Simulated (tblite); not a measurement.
# C3H10NP (SMILES CP(C)(C)=N): GFN2-xTB

What is the electronic atomisation energy of C3H10NP at GFN2-xTB? 

The results are computed with tblite 0.8.0.

18 further runs of the same task are left out: 18 set aside as unsound or not needed.

## (1) The system as given

C3H10NP has 15 atoms, charge 0, and is taken as a singlet. SMILES: `CP(C)(C)=N`. The shape is that of a PBE0-D4/def2-TZVP optimisation.

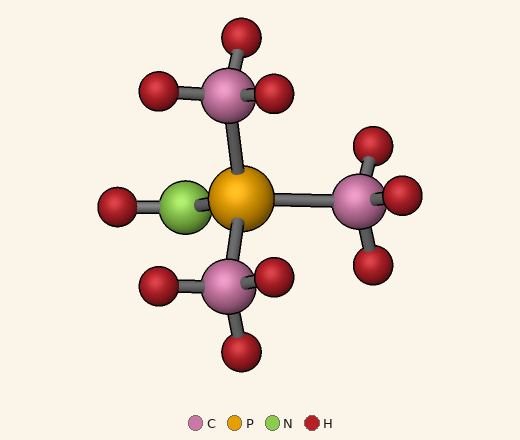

Viewed from a chosen angle; carbon pink, phosphorus amber, nitrogen green, hydrogen red.

## (2) Energy and forces at GFN2-xTB

Contents of run.py:

```python
import json
import numpy as np
from ase import Atoms
from ase.units import Bohr
from tblite.ase import TBLite
from ase.units import Hartree
from ase.units import Debye

molecule = Atoms(["C", "P", "C", "C", "N", "H", "H", "H", "H", "H", "H", "H", "H", "H", "H"], positions=Bohr * np.array([
    [-3.056424, 0.356157, 0.599081],
    [0.189332, 0.645341, -0.504708],
    [1.991412, 0.287352, 2.404147],
    [0.770781, -2.221241, -2.240289],
    [0.850849, 2.906210, -2.268219],
    [-3.515722, 1.988578, 1.775738],
    [-3.361672, -1.365667, 1.696369],
    [-4.312242, 0.363149, -1.036628],
    [1.641303, 1.919300, 3.618391],
    [3.999227, 0.248045, 1.935363],
    [1.488802, -1.430806, 3.432310],
    [0.345744, -3.892061, -1.109402],
    [2.750081, -2.253517, -2.813651],
    [-0.399356, -2.212680, -3.936810],
    [0.617884, 4.661803, -1.551749],
]))
start = molecule.get_positions()

molecule.calc = TBLite(method="GFN2-xTB", accuracy=0.1, spin_polarization=1.0)
print(f"Potential energy: {molecule.get_potential_energy() / Hartree:.6f} Eh")
print(f"Dipole: {np.linalg.norm(molecule.get_dipole_moment()) / Debye:.4f} D")
print("Charges:", np.round(molecule.get_charges(), 4))
print("Forces (eV/angstrom):")
for a, F in zip(molecule, molecule.get_forces()):
    print(f"{a.symbol:<2} {F[0]:11.6f} {F[1]:11.6f} {F[2]:11.6f}")
json.dump(dict(energy=molecule.get_potential_energy(), forces=molecule.get_forces().tolist(), dipole=molecule.get_dipole_moment().tolist(), charges=molecule.get_charges().tolist(),
               symbols=molecule.get_chemical_symbols(), start=start.tolist(), final=molecule.positions.tolist()), open("results.json", "w"))
```

Run with:

```console
python run.py
```

Log:

```text
------------------------------------------------------------
  cycle        total energy    energy error   density error
------------------------------------------------------------
      1     -16.85474928380  -1.7092990E+01   1.2831631E-01
      2     -16.94017103905  -8.5421755E-02   1.1376776E-01
      3     -16.94836959692  -8.1985579E-03   6.9157721E-02
      4     -16.94994593367  -1.5763367E-03   2.3048654E-02
      5     -16.95092839589  -9.8246222E-04   7.2092328E-03
      6     -16.95127574684  -3.4735095E-04   2.4811624E-03
      7     -16.95129473873  -1.8991891E-05   9.5589351E-04
      8     -16.95129462017   1.1856074E-07   4.0552987E-04
      9     -16.95129674179  -2.1216172E-06   1.5003510E-04
     10     -16.95129684493  -1.0314839E-07   5.0485960E-05
     11     -16.95129685979  -1.4852610E-08   1.5176281E-05
     12     -16.95129686237  -2.5868019E-09   3.1663201E-06
     13     -16.95129686243  -5.9568350E-11   7.4542647E-07
------------------------------------------------------------

 total:                                   0.009 sec
Potential energy: -16.951297 Eh
Dipole: 3.9800 D
Charges: [-0.083  -0.1013 -0.083  -0.0759 -0.3706  0.06    0.0576  0.0653  0.06
  0.0653  0.0576  0.0589  0.0737  0.0736  0.1417]
Forces (eV/angstrom):
C    -0.629782   -0.250060    0.350158
P     0.186702    0.813897   -0.492005
C     0.258631   -0.261911    0.667416
C     0.085524   -0.408425   -0.254647
N     0.062811   -0.057066   -0.177921
H     0.021851   -0.039929   -0.040713
H    -0.025496    0.110066   -0.073777
H     0.060231    0.009909    0.026721
H     0.007840   -0.039710   -0.045404
H    -0.063036    0.011626   -0.017489
H     0.069203    0.108441   -0.039832
H     0.008634    0.070334   -0.021495
H    -0.071630    0.039127    0.021989
H     0.042602    0.037925    0.062804
H    -0.014083   -0.144226    0.034196
```

Wall time 0.18 s (1 thread of Arm Neoverse V1, shared host).

## (3) The C atom: the energy at GFN2-xTB

Contents of job.py:

```python
import json
import numpy as np
from ase import Atoms
from tblite.ase import TBLite
from ase.units import kcal, mol as mol_
from ase.units import Debye

atoms = Atoms(
    symbols=["C"],
    positions=[
        [0.000000, 0.000000, 0.000000],
    ],
)
start = atoms.get_positions()

atoms.calc = TBLite(
    method="GFN2-xTB",
    charge=0,
    multiplicity=3,
    accuracy=0.1,
    spin_polarization=1.0,
    verbosity=0,
)
print(f"Potential energy: {atoms.get_potential_energy() / (kcal / mol_):.6f} kcal/mol")
print(f"Dipole: {np.linalg.norm(atoms.get_dipole_moment()) / Debye:.4f} D")
print("Charges:", np.round(atoms.get_charges(), 4))
json.dump(dict(energy=atoms.get_potential_energy(), forces=atoms.get_forces().tolist(), dipole=atoms.get_dipole_moment().tolist(), charges=atoms.get_charges().tolist(),
               symbols=atoms.get_chemical_symbols(), start=start.tolist(), final=atoms.positions.tolist()), open("results.json", "w"))
```

Run the same way, it converges to -1.83865 Eh (log not shown).

## (4) The H atom: the energy at GFN2-xTB

Contents of calc.py:

```python
# GFN2-xTB single point
import json
import numpy as np
from tblite.interface import Calculator

symbols = ["H"]
numbers = np.array([1])
positions = np.array([
    [0.000000, 0.000000, 0.000000],
]) / 0.529177210903

tb = Calculator("GFN2-xTB", numbers, positions, charge=0, uhf=1)
tb.set("accuracy", 0.1)
tb.add("spin-polarization", 1.0)
sp = tb.singlepoint()

print(f"Total energy: {sp.get('energy') * 27.211386:.8f} eV")
eps = np.atleast_2d(sp.get("orbital-energies")) * 27.211386
occ = np.atleast_2d(sp.get("orbital-occupations"))
filled = occ.sum(axis=0) if eps.shape[0] == 1 else occ[0]
homo = np.nonzero(filled > 0.5)[0].max()
print(f"HOMO {eps[0, homo]:.4f} eV")
if homo + 1 < eps.shape[1]:
    print(f"LUMO {eps[0, homo + 1]:.4f} eV, gap {eps[0, homo + 1] - eps[0, homo]:.4f} eV")
mu = sp.get("dipole") * 2.541746
print(f"|mu|: {np.linalg.norm(mu):.4f} D, components " + " ".join(f"{c:.4f}" for c in mu))
q = sp.get("charges")
print("Charges:", " ".join(f"{s}{i + 1}={c:+.4f}" for i, (s, c) in enumerate(zip(symbols, q))))
out = {k: np.asarray(sp.get(k)).tolist() for k in ("energy", "gradient", "charges", "dipole", "orbital-energies", "orbital-occupations")}
out.update(symbols=symbols, positions=(positions * 0.529177210903).tolist())
json.dump(out, open("results.json", "w"))
```

Run the same way, it converges to -0.42930 Eh (log not shown).

## (5) The N atom: a single-point energy at GFN2-xTB

Contents of molecule.xyz:

```xyz
1

N      0.000000     0.000000     0.000000
```

Contents of script.py:

```python
# GFN2-xTB single point
import json
import numpy as np
from tblite.interface import Calculator
from tblite.interface import symbols_to_numbers

symbols = list(map(str, np.loadtxt("molecule.xyz", skiprows=2, usecols=0, dtype=str, ndmin=1)))
numbers = np.array(symbols_to_numbers(symbols))
positions = np.loadtxt("molecule.xyz", skiprows=2, usecols=(1, 2, 3), ndmin=2) / 0.5291772

tb = Calculator("GFN2-xTB", numbers, positions, charge=0, uhf=3)
tb.set("verbosity", 0)
tb.set("accuracy", 0.1)
tb.add("spin-polarization", 1.0)
wfn = tb.singlepoint()

print(f"total energy: {wfn.get('energy') * 27.211386:.8f} eV")
eps = np.atleast_2d(wfn.get("orbital-energies")) * 27.211386
occ = np.atleast_2d(wfn.get("orbital-occupations"))
filled = occ.sum(axis=0) if eps.shape[0] == 1 else occ[0]
homo = np.nonzero(filled > 0.5)[0].max()
print(f"HOMO {eps[0, homo]:.4f} eV")
if homo + 1 < eps.shape[1]:
    print(f"LUMO {eps[0, homo + 1]:.4f} eV, gap {eps[0, homo + 1] - eps[0, homo]:.4f} eV")
mu = wfn.get("dipole") * 2.541746
print(f"Dipole moment: {np.linalg.norm(mu):.4f} D, components " + " ".join(f"{c:.4f}" for c in mu))
q = wfn.get("charges")
print("Charges:", " ".join(f"{s}{i + 1}={c:+.4f}" for i, (s, c) in enumerate(zip(symbols, q))))
out = {k: np.asarray(wfn.get(k)).tolist() for k in ("energy", "gradient", "charges", "dipole", "orbital-energies", "orbital-occupations")}
out.update(symbols=symbols, positions=(positions * 0.529177210903).tolist())
json.dump(out, open("results.json", "w"))
```

Run the same way, it converges to -2.72035 Eh (log not shown).

## (6) The P atom: the energy at GFN2-xTB

Contents of geom.xyz:

```xyz
1

P      0.000000     0.000000     0.000000
```

Contents of calc.py:

```python
import json
import numpy as np
from ase.io import read
from tblite.ase import TBLite
from ase.units import kcal, mol as mol_
from ase.units import Debye

system = read("geom.xyz")
start = system.get_positions()

system.calc = TBLite(
    method="GFN2-xTB",
    multiplicity=4,
    accuracy=0.1,
    spin_polarization=1.0,
    verbosity=0,
)
print(f"Energy: {system.get_potential_energy() / (kcal / mol_):.6f} kcal/mol")
print(f"Dipole: {np.linalg.norm(system.get_dipole_moment()) / Debye:.4f} D")
for a, q in zip(system, system.get_charges()):
    print(f"{a.symbol}{a.index + 1} {q:+.4f}")
json.dump(dict(energy=system.get_potential_energy(), forces=system.get_forces().tolist(), dipole=system.get_dipole_moment().tolist(), charges=system.get_charges().tolist(),
               symbols=system.get_chemical_symbols(), start=start.tolist(), final=system.positions.tolist()), open("results.json", "w"))
```

Run the same way, it converges to -2.44123 Eh (log not shown).

## (7) Results

Level: GFN2-xTB.

```
                                     quantity         value
                       molecule: total energy  -16.95130 Eh
                      molecule: dipole moment        3.98 D
           molecule: largest force on an atom    0.969 eV/Å
                         C atom: total energy   -1.83865 Eh
                        C atom: dipole moment        0.00 D
             C atom: largest force on an atom    0.000 eV/Å
                         H atom: total energy   -0.42930 Eh
                        H atom: dipole moment        0.00 D
H atom: HOMO energy (as the program lists it)     -12.66 eV
             H atom: largest force on an atom    0.000 eV/Å
                         N atom: total energy   -2.72035 Eh
                        N atom: dipole moment        0.00 D
N atom: HOMO energy (as the program lists it)     -14.75 eV
             N atom: largest force on an atom    0.000 eV/Å
                         P atom: total energy   -2.44123 Eh
                        P atom: dipole moment        0.00 D
             P atom: largest force on an atom    0.000 eV/Å
                electronic atomisation energy     53.901 eV
```

In words: Taking the molecule apart into free atoms costs 53.90 eV (1243 kcal/mol), before zero-point energy and without spin-orbit coupling. The largest force (molecule) is 0.97 eV/Å: the shape isn't a stationary point for this species at this level. Tight-binding and semi-empirical models aren't fitted to free atoms, so this value can be far from the true one.
